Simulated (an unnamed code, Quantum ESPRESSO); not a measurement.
# Zr(0001), 5 layers against a metal electrode: the electrode's level over the Fermi level at a withheld member of a series

How the rows were computed: Quantum ESPRESSO 7.5, PBE, GBRV ultrasoft. The slab is relaxed neutral, then held. ESM with bc3: vacuum below and a metal electrode about 6 Å above the top atoms. Cold smearing of 0.02 Ry. Charges are set per cell from the starting area. The slabs take the lattice constants of the bulk relaxed by the same program. The series steps the charge of the slab (positive: electrons removed).

```
charge of the slab  electrode's level over the Fermi level (eV)
     1 ×10¹³ e/cm²                                        4.872
     2 ×10¹³ e/cm²                                        5.566
     3 ×10¹³ e/cm²                                        6.271
   4.5 ×10¹³ e/cm²                                        7.346
     6 ×10¹³ e/cm²                                        8.441
     8 ×10¹³ e/cm²                                        9.931
```

To predict: What is the electrode's level over the Fermi level at 7 ×10¹³ e/cm²?

By hand: The rows at 6 ×10¹³ e/cm² and 8 ×10¹³ e/cm² give a slope of (9.931 − (8.441))/(8 − (6)) = 0.745, so a straight line gives 9.186 eV. A parabola through these and the row at 4.5 ×10¹³ e/cm² gives 9.182 eV.

**The withheld run.** 9.182 eV. The line misses by +0.004 and the parabola by 0.000 eV. Both misses are under 5 % of the step from the nearer row.

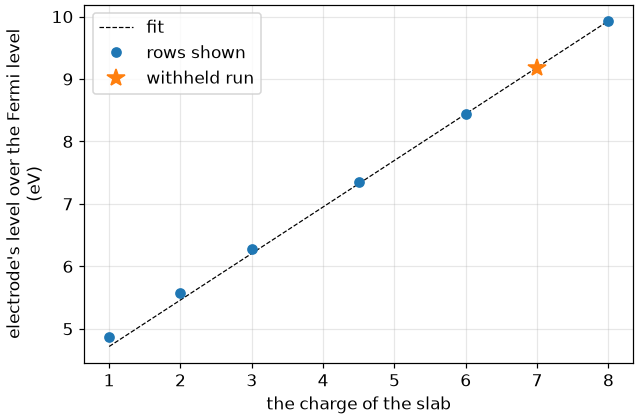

The rows shown, the fit and the withheld run.

Caveats: Vacuum fills the gap; ions don't answer the charge; added electrons can spill towards the electrode at the most negative charges. Members without a usable value, or on the other side of zero field or charge, are not listed.

Wall times in the study that this comes from, which may hold more runs than are used here (Quantum ESPRESSO's pw.x, SCF, PBE, Zr, 5 atoms, k-mesh 12×12×1, cutoff 40 Ry): 10 runs, 98 s to 2.3 min each, on 4 MPI ranks of Intel Xeon Platinum 8581C at 2.10GHz (Emerald Rapids), shared host.

[Logs are printed without paths, hosts, clocks, repeated set-up lines and the standing remarks that a program may print on its own settings, such as how far it seeks lower states.]
